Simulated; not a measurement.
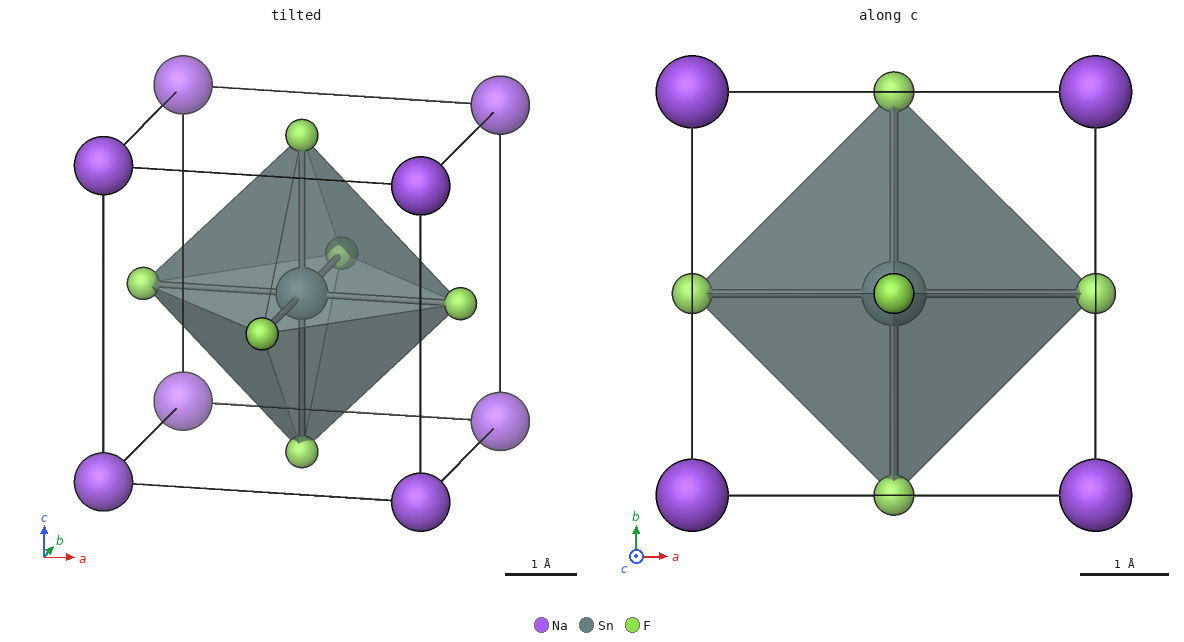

Polyhedral representation of a periodic structure, projected slightly off an axis and along the c axis. The parallelepiped is the conventional unit cell.

NaSnF3, cubic perovskite, space group Pm-3m (No. 221), a = 4.633 Å, b = 4.633 Å, c = 4.633 Å, α = 90.00°, β = 90.00°, γ = 90.00°. The structure was taken from a structure type filled with these elements by a generator (whether the compound takes this form wasn't checked). Earlier steps of the study may have refined or changed the cell and positions. It went into a calculation with the program.

This one geometry was computed with an electronic-structure code (DFT, plane waves, PAW) at three levels of theory: r2SCAN, HSE06 and PBE. It was relaxed beforehand with r2SCAN.

Which level gives the highest pressure at this volume, and what does that say about its equilibrium volume?

Answer. Highest: PBE (1.6 GPa), which points to the largest equilibrium volume. Lowest, with the smallest volume: r2SCAN (0.0 GPa). Levels within 0.5 GPa of each other can't be told apart.

How does the band gap change with the level of theory?

Answer. PBE: a gap of 0.86 eV, indirect; r2SCAN: a gap of 1.12 eV, indirect; HSE06: a gap of 1.56 eV, indirect.

Collect the results in a table.

Answer.
| level | cutoff (eV) | k-mesh of the run's cell | gap (eV) | pressure (GPa) |
| --- | --- | --- | --- | --- |
| r2SCAN | 500 | 6×6×6 | 1.12 | 0.0 |
| HSE06 | 420 | 4×4×4 | 1.56 | 0.9 |
| PBE | 420 | 6×6×6 | 0.86 | 1.6 |

Gaps are taken on the k-mesh, the band path or extra points of each run.

Wall times with 5 atoms in the input: PBE single point, 6.7 s; r2SCAN single point, 14 s; HSE06 single point, 3.5 min. They ran on 2 threads (processor not recorded). Launch command: `dft run input.yaml --threads 2 --pin off --max-ram 2211MiB --backend cpu --events-out ev --progress --plain --runs-dir out`. Each time covers all that its run computed. The program was a development build.
